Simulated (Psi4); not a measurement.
# AlF2HS (SMILES [F][Al]([F])[SH]), step by step

We compute a structure relaxation (M06-2X/pcseg-1), then vibrational wavenumbers of AlF2HS. 

The results are computed with Psi4 1.11.

## Step 1: Starting point

AlF2HS: 5 atoms, total charge 0, spin state singlet. As SMILES, `[F][Al]([F])[SH]`. The shape was changed from the relaxed one by the stated rule. The run starts from this shape.

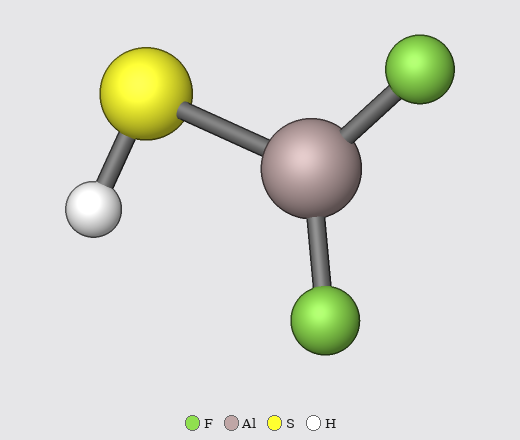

Viewed from a chosen angle; fluorine green, aluminium light grey, sulfur yellow, hydrogen white.

## Step 2: A structure relaxation at M06-2X/pcseg-1 (density fitting) (run 1)

The input, job.py:

```python
import psi4

psi4.set_memory(1600000000)
psi4.set_num_threads(1)
psi4.core.set_output_file('psi4.out', False)

geom = psi4.geometry("""
0 1
F      1.62226941     0.75723593     2.84766420
Al     0.67517647    -0.86186062     0.43332932
F      1.47089101    -3.80098001     0.01462270
S     -1.99130646     0.87477690    -2.25130254
H     -1.87397337     3.11215783    -1.07144448
units au
""")

psi4.set_options({
    'basis': 'pcseg-1',
    'geom_maxiter': 60,
})

e_tot, wfn = psi4.optimize('m06-2x', molecule=geom, return_wfn=True)
print(f'm06-2x energy: {e_tot:.10f} Eh')
print(geom.to_string(dtype='xyz', units='Angstrom'))
for k, v in sorted(psi4.core.scalar_variables().items()):
    print(f'{k:45s} {v:18.10f}')
```

Started as:

```sh
$ python job.py
```

psi4.out:

```text
gradient() will perform analytic gradient computation.

   => Loading Basis Set <=

    Name: PCSEG-1
    Role: ORBITAL
    Keyword: BASIS

         ---------------------------------------------------------
                                   SCF
                              RKS Reference
                        1 Threads,   1525 MiB Core
         ---------------------------------------------------------

  ==> Geometry <==

    Molecular point group: c1
    Full point group: C1

    Geometry (in Bohr), charge = 0, multiplicity = 1:

       Center              X                  Y                   Z               Mass
    ------------   -----------------  -----------------  -----------------  -----------------
         F            1.505611746684     1.267409063637     2.918999304617    18.998403162730
         AL           0.558518806684    -0.351687486363     0.504664424617    26.981538530000
         F            1.354233346684    -3.290806876363     0.085957804617    18.998403162730
         S           -2.107964123316     1.384950033637    -2.179967435383    31.972071174400
         H           -1.990631033316     3.622330963637    -1.000109375383     1.007825032230

  Running in c1 symmetry.

  Rotational constants: A =      0.21494  B =      0.10231  C =      0.06933 [cm^-1]
  Rotational constants: A =   6443.76507  B =   3067.16476  C =   2078.57953 [MHz]
  Nuclear repulsion =  199.148075808568677

  Charge       = 0
  Multiplicity = 1
  Electrons    = 48
  Nalpha       = 24
  Nbeta        = 24

  ==> Algorithm <==

  SCF Algorithm Type is DF.
  DIIS enabled.
  MOM disabled.
  Fractional occupation disabled.
  Guess Type is SAD.
  Energy threshold   = 1.00e-08
  Density threshold  = 1.00e-08
  Integral threshold = 1.00e-12

  ==> Primary Basis <==

[... 121 lines left out ...]
   @DF-RKS iter   9:  -840.93432403446957   -3.77213e-09   2.08644e-07 DIIS
[... 59 lines left out ...]
 Dipole X            :          2.6866301           -2.7187067           -0.0320766
[... 269 lines left out ...]
   @DF-RKS iter   3:  -840.93396579758064   -1.59178e-04   8.44254e-05 DIIS
[... 26 lines left out ...]
    One-Electron Energy =               -1564.0393160437190545
[... 121 lines left out ...]
	  Convergence Criteria     1.00e-06 *    3.00e-04 *             o    1.20e-03 *             o
[... 118 lines left out ...]
   @DF-RKS iter  10:  -840.93591397186208   -9.09495e-13   3.35369e-09 DIIS
[... 40 lines left out ...]
 Dipole Z            :          2.3117781           -2.2581514            0.0536267
[... 207 lines left out ...]
   @DF-RKS iter   5:  -840.93663117179744   -2.04222e-07   1.36339e-06 DIIS
[... 26 lines left out ...]
    Empirical Dispersion Energy =           0.0000000000000000
[... 210 lines left out ...]
   @DF-RKS iter   0:  -840.93767551332337   -8.40938e+02   1.60203e-04
[... 26 lines left out ...]
    One-Electron Energy =               -1563.3275940499977423
[... 121 lines left out ...]
	  Convergence Criteria     1.00e-06 *    3.00e-04 *             o    1.20e-03 *             o
[... 112 lines left out ...]
  @DF-RKS Final Energy:  -840.93666239002778
[... 119 lines left out ...]
	Measures of convergence in internal coordinates in au.
[... 112 lines left out ...]
  Energy and wave function converged.
[... 101 lines left out ...]
    Weights Tolerance      =       1.00E-15
[... 36 lines left out ...]
	        --- Internal Coordinate Step in ANG or DEG, aJ/ANG or AJ/DEG ---
	-------------------------------------------------------------------------------
	           Coordinate      Previous         Force          Change          New
	           ----------      --------        ------          ------        ------
	               R(1,2)       1.65415        0.00018        0.00004       1.65419
	               R(2,3)       1.64988        0.00036        0.00006       1.64994
	               R(2,4)       2.14804        0.00007        0.00001       2.14805
[... 6 lines of this table left out ...]
	           D(3,2,4,5)    -180.02547       -0.00000        0.02762    -179.99785
	-------------------------------------------------------------------------------

	                                 ==> Convergence Check <==

	Measures of convergence in internal coordinates in au.

	Criteria marked as inactive (o), active & met (*), and active & unmet ( ).

	----------------------------------------------------------------------------------------------
	   Step    Total Energy     Delta E     Max Force     RMS Force      Max Disp      RMS Disp
	----------------------------------------------------------------------------------------------
	  Convergence Criteria     1.00e-06 *    3.00e-04 *             o    1.20e-03 *             o
	----------------------------------------------------------------------------------------------
	     7    -840.93666382   -1.43e-06      5.09e-05 *    2.60e-05 o    7.12e-04 *    3.04e-04 o  ~
	----------------------------------------------------------------------------------------------

Next Geometry in Ang
	Fragment 1 (Ang)

	    F   0.8170984250   0.6742908465   1.5476901694
	   Al   0.2456370348  -0.1823863037   0.2531313989
	    F   0.7207086517  -1.7519508383   0.0712908221
	    S  -1.0875272375   0.7340670799  -1.1599911145
	    H  -1.0749810159   1.9080405141  -0.4946800133

    Final optimized geometry and variables:
    Molecular point group: c1
    Full point group: C1

    Geometry (in Bohr), charge = 0, multiplicity = 1:

    F            1.544429868469     1.274371468996     2.924733296622
    AL           0.464297576895    -0.344596504287     0.478616147971
    F            1.361439462675    -3.310660067069     0.134534706069
    S           -2.054494350987     1.387158133360    -2.192320723412
    H           -2.031999969239     3.605444311731    -0.934658992751

[set-up sections that repeat, and orbital energies of the middle runs, are left out above]
```

Standard output:

```text
Some dependencies such as QCElemental have not yet finished migration to pydantic v2. If issues are encountered please downgrade pydantic or upgrade QCElemental as appropriate
	Energy has increased in a minimization.
	Energy ratio indicates iffy step.
	Intrafrag trust radius decreased to  0.125.
	Previous geometry is closer to target in internal coordinates, so using that one.

	Best geometry has RMS(Delta(q)) = 1.83e-08

Optimizer: Optimization complete!
m06-2x energy: -840.9366638182 Eh
5
0 1 AlF2HS
F                     0.817277089872     0.674368339321     1.547702207860
Al                    0.245695696662    -0.182352616945     0.253272758165
F                     0.720442737354    -1.751925859768     0.071192700496
S                    -1.087191589993     0.734052471769    -1.160126165309
H                    -1.075288075804     1.907918964108    -0.494600238712

CURRENT ENERGY                                   -840.9366638182
CURRENT REFERENCE ENERGY                         -840.9366638182
DD SOLVATION ENERGY                                 0.0000000000
DFT FUNCTIONAL TOTAL ENERGY                      -840.9366638182
DFT TOTAL ENERGY                                 -840.9366638182
DFT VV10 ENERGY                                     0.0000000000
DFT XC ENERGY                                     -31.2700210202
GRID ELECTRONS ALPHA                               24.0000213852
GRID ELECTRONS BETA                                24.0000213852
GRID ELECTRONS TOTAL                               48.0000427704
NUCLEAR REPULSION ENERGY                          198.9659445924
ONE-ELECTRON ENERGY                             -1563.3935892525
OPTIMIZATION ITERATIONS                             7.0000000000
PCM POLARIZATION ENERGY                             0.0000000000
PE ENERGY                                           0.0000000000
SCF ITERATION ENERGY                             -840.9366638182
SCF ITERATIONS                                      7.0000000000
SCF TOTAL ENERGY                                 -840.9366638182
TWO-ELECTRON ENERGY                               554.7610018621
XC GRID RADIAL POINTS                              75.0000000000
XC GRID SPHERICAL POINTS                          302.0000000000
XC GRID TOTAL POINTS                           109240.0000000000
```

Wall time 1.8 min (1 thread of AMD EPYC, shared host); peak memory 0.67 GiB.

The path in brief:

```
step  energy from the first frame kept (eV)  largest force (eV/Å)
   0                                 0.0000                1.9132
   1                                 0.0092                0.9605
   2                                -0.0433                0.4076
   3                                -0.0628                0.0923
   4                                -0.0634                0.0546
   5                                -0.0636                0.0275
   6                                -0.0637                0.0232
```

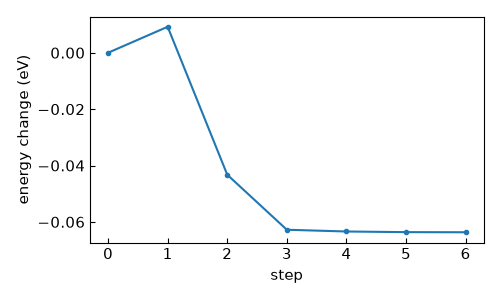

Energy along the run.

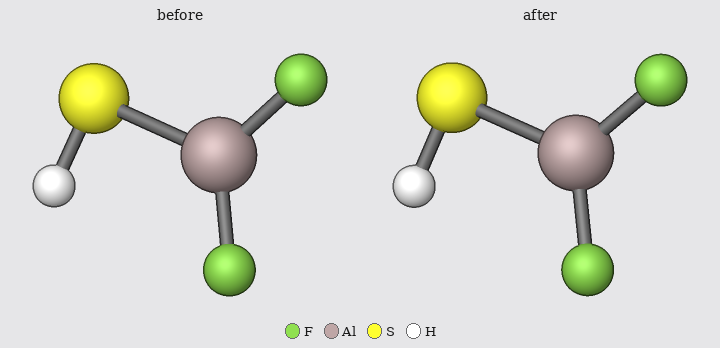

Before and after, at one scale.

After the run. Bond lengths: F1–Al2 1.654 Å, Al2–F3 1.650 Å, Al2–S4 2.148 Å, S4–H5 1.349 Å. Angles: F1–Al2–F3 118.7°, F1–Al2–S4 120.6°, F3–Al2–S4 120.8°, Al2–S4–H5 92.4°.

## Step 3: The harmonic vibrations at M06-2X/pcseg-1 (density fitting) (run 2)

The input, job.dat:

```
memory 1600 mb

molecule mol {
  0 1
  F      0.879010     0.404396     1.509953
  Al     0.307428    -0.452325     0.215524
  F      0.782175    -2.021898     0.033444
  S     -1.025459     0.464080    -1.197875
  H     -1.013555     1.637947    -0.532349
}

set t 298.15
set rotational_symmetry_number 1

frequencies('m06-2x/pcseg-1')
print_variables()
```

Started as:

```sh
$ psi4 -i job.dat -o job.out -n 1
```

job.out:

```text
Psi4 1.11 release

         ----------------------------------------------------------
                                   FINDIF
         ----------------------------------------------------------

  Using finite-differences of gradients to determine vibrational frequencies and
  normal modes. Resulting frequencies are only valid at stationary points.
    Generating geometries for use with 3-point formula.
    Displacement size will be 5.00e-03.
    Number of atoms is 5.
    Number of irreps is 1.
    Number of SALCs is 12.
    Translations projected? 1. Rotations projected? 0.
    Index of SALCs per irrep:
      1 :  0  1  2  3  4  5  6  7  8  9  10  11
    Number of SALCs per irrep:
      Irrep 1: 12
    Number of geometries (including reference) is 25.
    Number of displacements per irrep:
      Irrep 1: 24
 25 displacements needed ...

  //>>>>>>>>>>>>>>>>>>>>>>>>>>>>>>>>>>>//
  //    FiniteDifference Computations  //
  //<<<<<<<<<<<<<<<<<<<<<<<<<<<<<<<<<<<//

    -----------------------------------------------------------------------
                               Psi4 1.11 release

    h
    h
    h

    -----------------------------------------------------------------------

    Memory:     1.5 GiB
    Threads:    1
                ecpint, einsums, f̶o̶r̶t̶e̶, gauxc, gcp, g̶d̶m̶a̶, geometric, g̶p̶u̶_̶d̶f̶c̶c̶,
                i̶n̶t̶e̶g̶r̶a̶t̶o̶r̶x̶x̶, i̶p̶i̶, libefp, m̶d̶i̶, m̶p̶2̶d̶, m̶r̶c̶c̶, ooo,
                o̶p̶e̶n̶f̶e̶r̶m̶i̶o̶n̶p̶s̶i̶4̶, pcmsolver, p̶s̶i̶4̶f̶o̶c̶k̶c̶i̶, p̶s̶i̶x̶a̶s̶,
                p̶y̶e̶i̶n̶s̶u̶m̶s̶, r̶e̶s̶p̶, s̶i̶m̶i̶n̶t̶, s̶n̶s̶m̶p̶2̶,
                v̶2̶r̶d̶m̶_̶c̶a̶s̶s̶c̶f̶

gradient() will perform analytic gradient computation.

   => Loading Basis Set <=

    Name: PCSEG-1
    Role: ORBITAL
    Keyword: BASIS

[... 168 lines left out ...]
   @DF-RKS iter  10:  -840.93666381801268   -1.66210e-10   4.56268e-08 DIIS
[... 327 lines left out ...]
    Weights Tolerance      =       1.00E-15
[... 302 lines left out ...]
  Energy and wave function converged.
[... 356 lines left out ...]
   @DF-RKS iter SAD:  -840.10297409945565   -8.40103e+02   0.00000e+00
[... 221 lines left out ...]
    Nuclear Repulsion Energy =            198.9480508770030838
[... 358 lines left out ...]
   @DF-RKS iter   2:  -840.75476988745038    3.17851e-02   1.08798e-02 DIIS/ADIIS
[... 221 lines left out ...]
    Two-Electron Energy =                 554.7635359118495444
[... 358 lines left out ...]
   @DF-RKS iter   4:  -840.93658854106923   -1.03832e-03   1.61966e-04 DIIS/ADIIS
[... 221 lines left out ...]
    Empirical Dispersion Energy =           0.0000000000000000
[... 358 lines left out ...]
   @DF-RKS iter   6:  -840.93666366680100   -5.21165e-06   9.84815e-06 DIIS
[... 227 lines left out ...]
    Total Energy =                       -840.9366637216330673
[... 342 lines left out ...]
   @DF-RKS iter   9:  -840.93666357560130   -4.22381e-09   2.44269e-07 DIIS
[... 261 lines left out ...]
    Weights Tolerance      =       1.00E-15
[... 303 lines left out ...]
    Final Occupation by Irrep:
[... 366 lines left out ...]
   @DF-RKS iter SAD:  -840.10374487600518   -8.40104e+02   0.00000e+00
[... 221 lines left out ...]
    Nuclear Repulsion Energy =            198.9596262156318005
[... 430 lines left out ...]
  "DFT TOTAL ENERGY"             =>    -840.936663818021
  "DFT VV10 ENERGY"              =>       0.000000000000
  "DFT XC ENERGY"                =>     -31.270021106084
  "ENTHALPY"                     =>    -840.915327925888
  "ENTHALPY CORRECTION"          =>       0.021335892133
  "FINDIF NUMBER"                =>      25.000000000000
  "GIBBS FREE ENERGY"            =>    -840.950997589260
  "GIBBS FREE ENERGY CORRECTION" =>      -0.014333771239
  "GRID ELECTRONS ALPHA"         =>      24.000021385295
  "GRID ELECTRONS BETA"          =>      24.000021385295
  "GRID ELECTRONS TOTAL"         =>      48.000042770591
  "NUCLEAR REPULSION ENERGY"     =>     198.965960572744
  "ONE-ELECTRON ENERGY"          =>   -1563.393623479648
  "PCM POLARIZATION ENERGY"      =>       0.000000000000
  "PE ENERGY"                    =>       0.000000000000
  "SCF ITERATION ENERGY"         =>    -840.936663818021
  "SCF ITERATIONS"               =>      11.000000000000
  "SCF TOTAL ENERGY"             =>    -840.936663818021
  "THERMAL ENERGY"               =>    -840.916272110436
  "THERMAL ENERGY CORRECTION"    =>       0.020391707585
  "TWO-ELECTRON ENERGY"          =>     554.761020194966
  "ZERO K ENTHALPY"              =>    -840.921651916267
  "ZPVE"                         =>       0.015011901754

  Array Variable Map:
  ----------------------------------------------------------------------------
  "CURRENT DIPOLE"               =>      -0.268051603788 ... -0.089724927361 1 by 3
  "CURRENT DIPOLE GRADIENT"      =>      -0.625653637238 ... 0.061620243829 15 by 3
  "CURRENT GRADIENT"             =>       0.000008840394 ... -0.000194323125 5 by 3
  "CURRENT HESSIAN"              =>       0.048982843082 ... 0.072779609673 15 by 15
  "DFT TOTAL GRADIENT"           =>       0.000008840394 ... -0.000194323125 5 by 3
  "M06-2X DIPOLE GRADIENT"       =>      -0.625653637238 ... 0.061620243829 15 by 3
  "M06-2X TOTAL GRADIENT"        =>       0.000008840394 ... -0.000194323125 5 by 3
  "M06-2X TOTAL HESSIAN"         =>       0.048982843082 ... 0.072779609673 15 by 15
  "SCF DIPOLE"                   =>      -0.268051603788 ... -0.089724927361 1 by 3
  "SCF TOTAL ENERGIES"           =>    -840.102676149004 ... -840.936663818021 1 by 12
  "SCF TOTAL GRADIENT"           =>       0.000008840394 ... -0.000194323125 5 by 3

    Psi4 run time: 0:07:01.49

[set-up sections that repeat, and orbital energies of the middle runs, are left out above]
```

Standard output:

```text
Warning: used thermodynamics relations inappropriate for low-frequency modes: ['175.9508' '235.1779' '246.0060' '263.0573' '486.1329']
```

It took 7.1 min on 1 thread of AMD EPYC, shared host; peak memory 0.67 GiB.

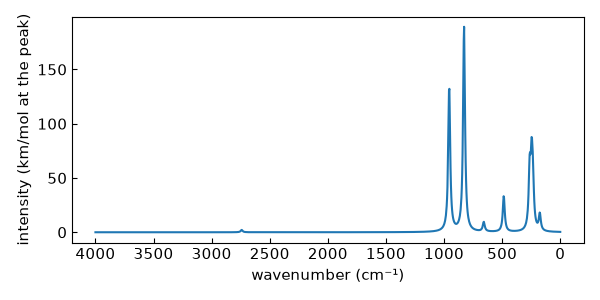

Harmonic infrared spectrum, unscaled, lines broadened by 10 cm⁻¹.

## Step 4: Summary of results

| quantity | value |
| --- | --- |
| run 1, M06-2X/pcseg-1: total energy at the end | -840.93666 Eh |
| run 1, M06-2X/pcseg-1: dipole moment | 1.54 D |
| run 1, M06-2X/pcseg-1: HOMO energy | -9.66 eV |
| run 1, M06-2X/pcseg-1: LUMO energy | -0.64 eV |
| run 1, M06-2X/pcseg-1: HOMO–LUMO gap | 9.02 eV |
| run 2, M06-2X/pcseg-1: lowest harmonic wavenumber | 176 cm⁻¹ |
| run 2, M06-2X/pcseg-1: highest harmonic wavenumber | 2742 cm⁻¹ |
| run 2, M06-2X/pcseg-1: zero-point energy | 39.4 kJ/mol |
| run 2, M06-2X/pcseg-1: ideal-gas entropy at 298.15 K (symmetry number 1 as used) | 75.1 cal/(mol K) |

**Reading.** The optimisation (run 1, M06-2X/pcseg-1) took 7 steps and changed the energy by -0.064 eV. All 9 modes are real, so the shape is a minimum at this level.
